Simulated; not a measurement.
## Electronic structure of C7H5O2Ru (RuCp(CO)2) (quartet) in real space

Input file:

```
crystal:
  periodic: [false, false, false]
  atoms:
    - {symbol: Ru, position_ang: [0.013255, 0.006818, -1.000044]}
    - {symbol: C, position_ang: [1.211168, -0.045576, 1.190359]}
    - {symbol: C, position_ang: [0.334050, -1.180684, 1.151170]}
    - {symbol: C, position_ang: [-1.022503, -0.712031, 1.151792]}
    - {symbol: C, position_ang: [-0.985162, 0.708175, 1.079662]}
    - {symbol: C, position_ang: [0.404190, 1.122579, 1.102574]}
    - {symbol: H, position_ang: [2.306818, -0.076374, 1.211080]}
    - {symbol: H, position_ang: [0.647544, -2.232869, 1.177173]}
    - {symbol: H, position_ang: [-1.922241, -1.338243, 1.139463]}
    - {symbol: H, position_ang: [-1.854513, 1.377264, 1.059104]}
    - {symbol: H, position_ang: [0.765171, 2.158723, 1.101988]}
    - {symbol: C, position_ang: [1.497288, 0.469524, -2.113790]}
    - {symbol: O, position_ang: [2.211002, 0.715365, -3.008546]}
    - {symbol: C, position_ang: [-1.451400, -0.400351, -2.160993]}
    - {symbol: O, position_ang: [-2.154666, -0.572322, -3.080981]}
basis:
  gaussian: {orbitals: def2-TZVP, initial_orbitals: start.molden}
magnetization: {spin_polarized: true, initial_magnetization: 3}
hamiltonian: {xc: pbe0, dispersion: d4}
scf: {omitted_lower_state_checks: [starts]}
output: {orbitals: {seedname: orbitals}}
```

Launched as:

```sh
dft run in.yaml --threads 4 --pin off --events-out ev --progress --plain --max-ram 6963MiB
```

Geometry: PBE-D4/def2-SVP; core potentials replace the inner electrons of Ru.

Theory: UKS PBE0-D4/def2-TZVP.

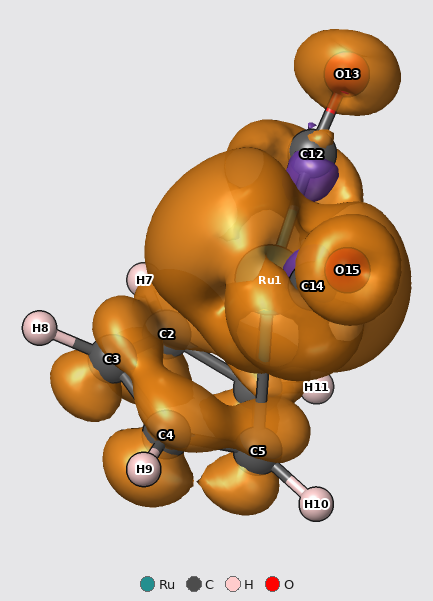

Figure 1. Isosurfaces of the spin density (α minus β) at +0.02 (orange) and −0.02 e/Å³ (purple), seen at an oblique angle.

> Where is the unpaired spin?

The unpaired spin (3 electrons) lies mostly on Ru1 (about 1.9), C12 (about 0.2), C14 (about 0.2), C2 (about 0.1), C4 (about 0.1), O13 (about 0.1) and O15 (about 0.1), in electrons by Hirshfeld's partition.

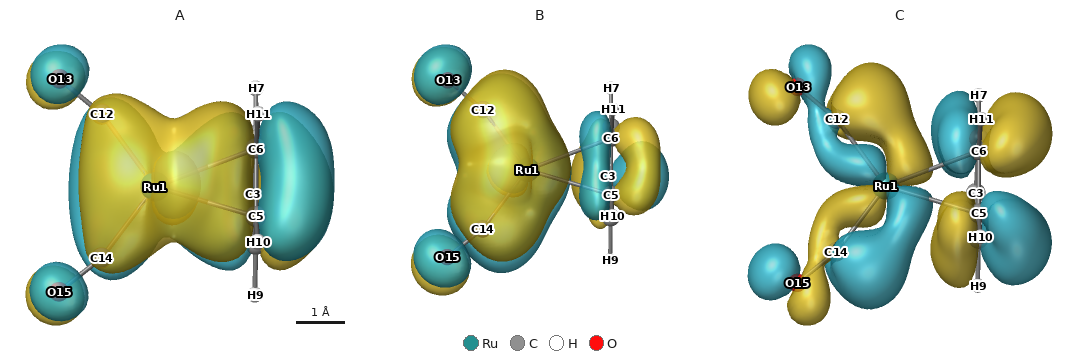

Figure 2. Three frontier orbitals at ±0.06 Å⁻³ᐟ² (yellow and cyan are the two phases), in no order.

> Which picture is the HOMO−1, the HOMO and the LUMO? All are α orbitals.

A is the HOMO−1 (α) (−6.37 eV). It lies mainly on Ru1 (about 30 %), C3 (about 15 %), C5 (about 10 %) and C6 (about 10 %). C is the HOMO (α) (−4.53 eV). By Hirshfeld shares it lies mainly on Ru1 (about 30 %), C12 (about 10 %), C14 (about 10 %), C2 (about 10 %) and C4 (about 10 %). B is the LUMO (α) (−1.23 eV). By Hirshfeld shares it lies mainly on Ru1 (about 30 %), C12 (about 20 %), C14 (about 20 %), O13 (about 10 %) and O15 (about 10 %).

> What is the gap between the highest occupied and lowest empty α orbitals?

3.30 eV between the orbital energies.

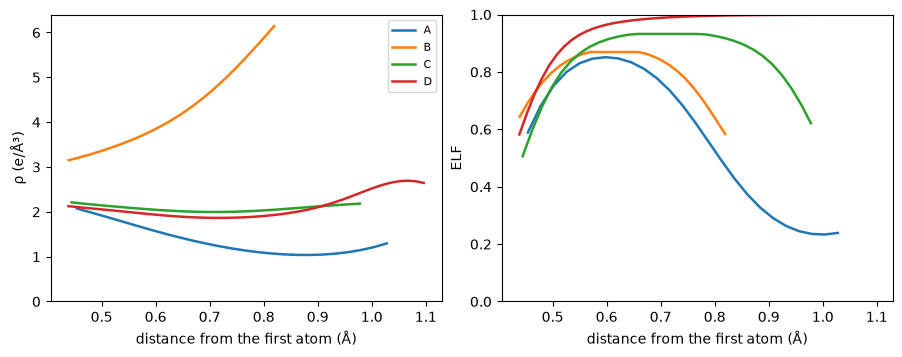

Figure 3. Electron density and ELF along straight lines between neighbouring atoms. The curves leave out the atomic cores.

> Which curve belongs to which contact (C–C, C–H, C–O and C–Ru)? The first atom named is at distance zero.

Curve A: C–Ru (1.91 Å): the density is about 1.1 e/Å³ at the midpoint; the ELF peaks at about 0.85 in the valence shell of C, 0.6 Å from its nucleus, and is about 0.25 at the midpoint. Curve B: C–O (1.17 Å): the density is about 3.8 e/Å³ at the midpoint; the ELF peaks at about 0.85 between the atoms: a multiple bond. Curve C: C–C (1.42 Å): ρ is about 2 e/Å³ halfway; the ELF peaks at about 0.95 between the atoms; a covalent bond. Curve D: C–H (1.10 Å): ρ is about 2 e/Å³ halfway; the ELF climbs to about 1 towards the hydrogen, as it does in any bond to H: a covalent bond by its length.

Run time: the PBE0-D4/def2-TZVP single point behind this (15 atoms in its input) needed 37 s of wall time on 4 threads of Arm Neoverse V2. The host was shared, so the time is rough. The program was a development build.
